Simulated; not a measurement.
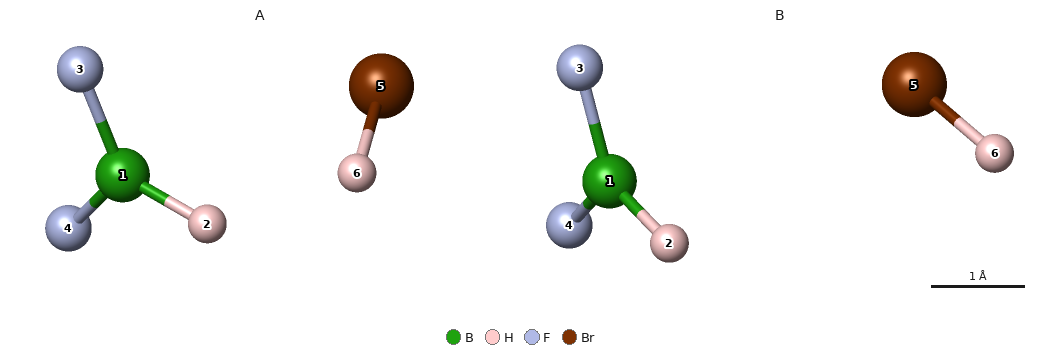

Two geometries of BH2BrF2, drawn at one scale. One is the start of a relaxation, the other its converged end. The picture is a ball-and-stick view, seen at a tilt.

Theory: RHF/def2-SVP. Set-up: no spin polarisation; force threshold 0.03 eV/Å; at most 50 steps.

Which geometry has the lower energy?

Answer. Structure B is the relaxed one. The run was meant to prepare an end point of a later path (reaction) calculation, from a guessed geometry; whether the relaxed structure still is that end point isn't judged here. The largest move after the best rigid fit is that of H6, 1.33 Å. Largest moves by element: H 1.33 Å, B 0.38 Å, F 0.22 Å, Br 0.15 Å. Near-neighbour distances that change, for instance: Br5–H6 1.487 → 1.408 Å. After 13 accepted moves (17 points after the start) the energy has fallen by 6.77 kcal/mol. Largest force component: 2 eV/Å at the start, 0.0021 eV/Å at the end. The line search rejected the trial steps at points 2, 10, 13, 16 of the run, counted from 0. The forces were under the threshold at step 8 (counted from 0), but the run went on from there.

Limits of the set-up: Hartree-Fock leaves out electron correlation.

Cost: the run behind this (6 atoms in its input) needed 33 s of wall time on one thread of Arm Neoverse V1, with a peak memory of 0.16 GiB. The command was `dft run input.yaml --threads 1 --pin off --max-ram 2048MiB --backend cpu --events-out ev --progress --plain --runs-dir out`. The host was shared with other jobs. The program was a development build.
